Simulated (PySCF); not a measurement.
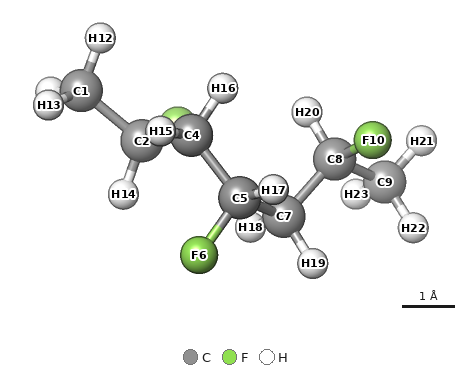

Fig. 1: The structure (ball-and-stick view, seen at a tilt; atoms are numbered from 1 in the order of the input). Bond lengths as drawn: C–C 1.52 to 1.53 Å, C–F 1.39 Å and C–H 1.09 to 1.10 Å.

**NMR shielding calculation of C$_{7}$H$_{13}$F$_{3}$**

C$_{7}$H$_{13}$F$_{3}$, computed with GIAO PBE0/pcSseg-1 NMR shielding, non-relativistic, gas phase (PySCF 2.14.0).

The geometry comes from this level: GFN2-xTB. Figures and captions count atoms from 1; the log counts them from 0 in places.

### The program's output
```
coarse grid: 18920 points
cycle   1  E = -573.2396444900  dE =  9.581e-01  |g| = 8.107e-01  |ddm| = 3.981e+00
cycle   2  E = -573.1695830364  dE =  7.006e-02  |g| = 1.098e+00  |ddm| = 1.266e+00
cycle   3  E = -573.3528147772  dE = -1.832e-01  |g| = 9.880e-02  |ddm| = 7.696e-01
cycle   4  E = -573.3545792906  dE = -1.765e-03  |g| = 3.726e-02  |ddm| = 9.309e-02
cycle   5  E = -573.3548855503  dE = -3.063e-04  |g| = 4.495e-03  |ddm| = 3.235e-02
cycle   6  E = -573.3548888287  dE = -3.278e-06  |g| = 1.908e-03  |ddm| = 4.588e-03
final grid: 183104 points
cycle   7  E = -573.4377543033  dE = -8.469e-05  |g| = 1.103e-02  |ddm| = 3.924e-02
cycle   8  E = -573.4377379187  dE =  1.638e-05  |g| = 1.486e-02  |ddm| = 1.965e-02
cycle   9  E = -573.4377814065  dE = -4.349e-05  |g| = 1.555e-03  |ddm| = 1.092e-02
cycle  10  E = -573.4377817960  dE = -3.894e-07  |g| = 3.098e-04  |ddm| = 1.340e-03
cycle  11  E = -573.4377818120  dE = -1.606e-08  |g| = 5.378e-05  |ddm| = 2.315e-04
cycle  12  E = -573.4377818125  dE = -5.307e-10  |g| = 2.314e-05  |ddm| = 6.756e-05
```

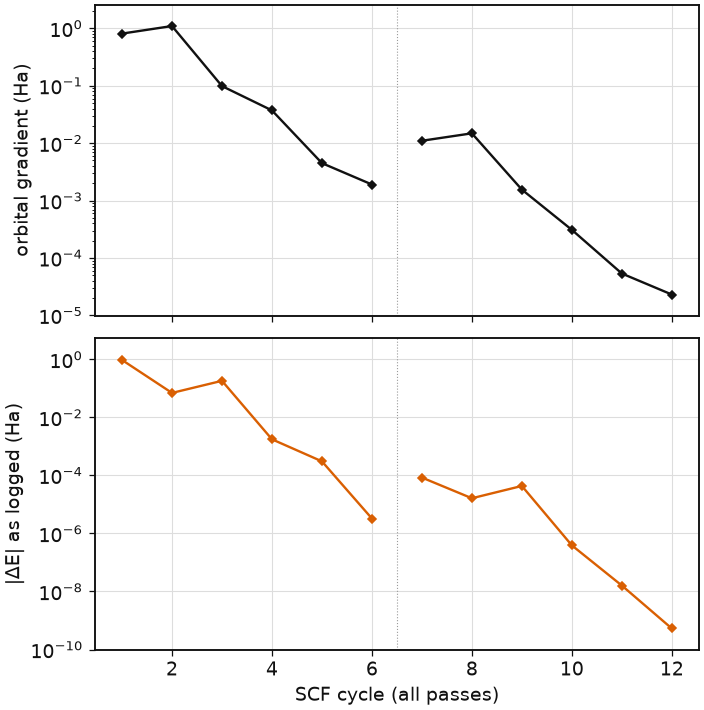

Fig. 2: Convergence of the self-consistent field: orbital gradient and size of the energy change against the SCF cycle. The dotted line marks the change from a coarse to the final integration grid. The first 6 cycles use a coarse grid, the final grid takes over at cycle 7, and the field converges after 12 cycles in all.

```
converged SCF energy = -573.4377818125

GIAO shielding tensors (ppm)
atom      isotropic    diamagn.    paramagn.     s11        s22        s33       span
  0 C      162.021     246.693     -84.672    140.937    158.628    186.499     45.562
  1 C       98.091     241.460    -143.369     56.492     80.536    157.244    100.752
  2 F      377.066     479.378    -102.312    361.639    370.226    399.333     37.694
  3 C      143.900     252.957    -109.057    132.816    135.451    163.433     30.617
  4 C       94.842     244.113    -149.271     58.648     76.668    149.209     90.561
  5 F      389.447     475.382     -85.936    327.820    414.345    426.175     98.355
  6 C      142.735     253.308    -110.573    122.085    138.722    167.399     45.314
  7 C       96.399     246.336    -149.938     58.232     79.633    151.330     93.098
  8 C      162.739     247.025     -84.286    146.438    154.160    187.618     41.180
  9 F      390.042     475.873     -85.831    381.101    386.358    402.667     21.566
 10 H       29.963      27.562       2.401     25.748     27.479     36.662     10.914
 11 H       30.195      28.987       1.208     26.522     29.062     35.000      8.478
 12 H       30.725      27.888       2.837     26.462     28.543     37.170     10.708
 13 H       26.505      31.267      -4.763     24.051     27.046     28.418      4.367
 14 H       29.841      32.440      -2.598     24.670     30.197     34.657      9.987
 15 H       29.601      33.575      -3.974     26.370     30.002     32.431      6.061
 16 H       26.398      31.526      -5.127     23.545     26.844     28.806      5.261
 17 H       29.656      34.416      -4.760     26.347     30.509     32.114      5.767
 18 H       29.578      32.419      -2.841     25.499     29.864     33.371      7.873
 19 H       26.845      33.375      -6.530     23.986     26.370     30.179      6.193
 20 H       29.998      27.676       2.322     25.943     27.311     36.739     10.796
 21 H       30.358      28.433       1.925     26.576     28.914     35.585      9.009
 22 H       30.677      29.393       1.284     26.362     29.250     36.418     10.056
```

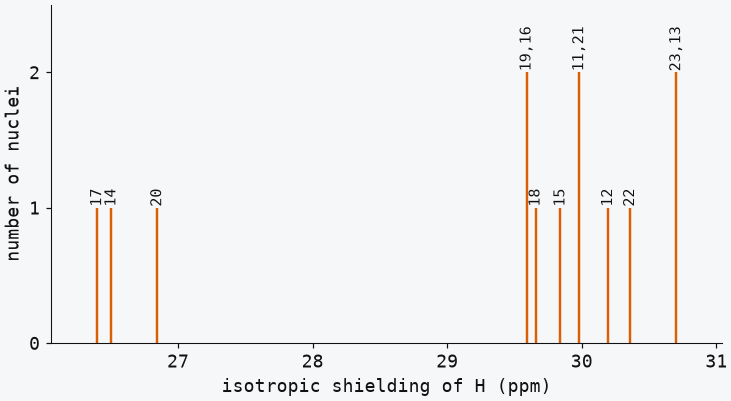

Fig. 3: Isotropic shieldings of the hydrogen nuclei in this fixed geometry, labelled by atom number; shielding grows to the right, so chemical shift grows to the left. The least shielded is H17 (26.4 ppm), the most shielded H13 (30.7 ppm).

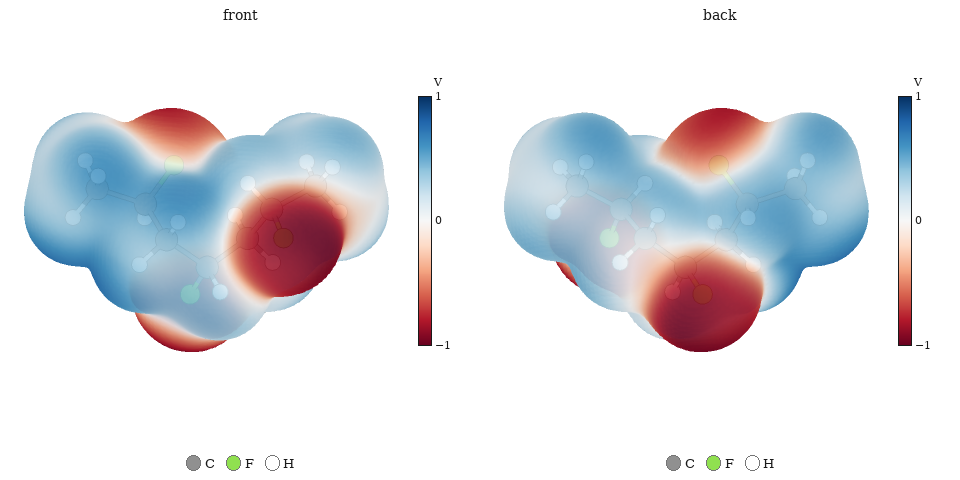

Fig. 4: The molecular electrostatic potential painted on the density surface at 0.001 e/bohr³, seen face on and from behind; the colour scale runs from red (negative) to blue (positive).

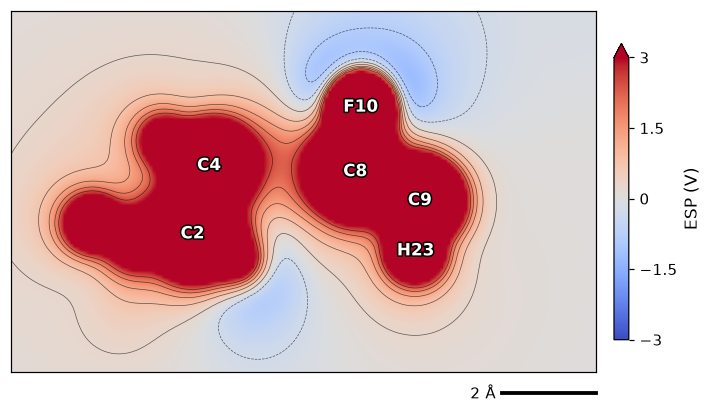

Fig. 5: Molecular electrostatic potential on the plane of atoms C9, C8 and F10. Atoms in the plane: C, F and H.

This output came from the following input.

### Input file
```
{"job": {"xc": "PBE0", "basis": "pcSseg-1", "kind": "nmr", "pop": true}, "charge": 0, "multiplicity": 1}
C      3.199198     0.251497     0.632463
C      1.830466    -0.269421     0.223770
F      1.090180    -0.488733     1.379875
C      1.079091     0.714223    -0.672124
C     -0.081238     0.091315    -1.448986
F      0.449481    -0.826371    -2.345219
C     -1.133946    -0.633066    -0.611080
C     -1.863238     0.293417     0.356530
C     -3.030697    -0.396588     1.042332
F     -2.345218     1.389579    -0.348190
H      3.649030    -0.424706     1.355325
H      3.104523     1.234720     1.087629
H      3.845208     0.319069    -0.237449
H      1.916380    -1.248839    -0.263207
H      1.785231     1.114811    -1.401157
H      0.704000     1.541127    -0.068815
H     -0.561832     0.862442    -2.064802
H     -0.668009    -1.435053    -0.039491
H     -1.856027    -1.077261    -1.300199
H     -1.171554     0.703646     1.101014
H     -3.552018     0.308270     1.685052
H     -3.730682    -0.775968     0.301683
H     -2.663083    -1.221127     1.645125
```

The first line tells a small driver script what to run in PySCF; the rest is the geometry in Å.

Command:
```bash
OMP_NUM_THREADS=1 python <driver script> task.json out
```

### Results in brief

| quantity | value |
| --- | --- |
| outcome | converged |
| total energy | −573.437782 hartree |
| HOMO | −8.83 eV |
| LUMO | 1.50 eV |
| dipole moment | 1.29 D |
| isotropic shielding, C | 94.8 to 162.7 ppm |
| isotropic shielding, F | 377.1 to 390.0 ppm |
| isotropic shielding, H | 26.4 to 30.7 ppm |
| hardware | 1 CPU thread, shared host |
| wall time | 66 s |
| peak memory | 1.2 GiB |

Hardware used: one thread of Arm Neoverse V2. The machine was shared with other jobs.
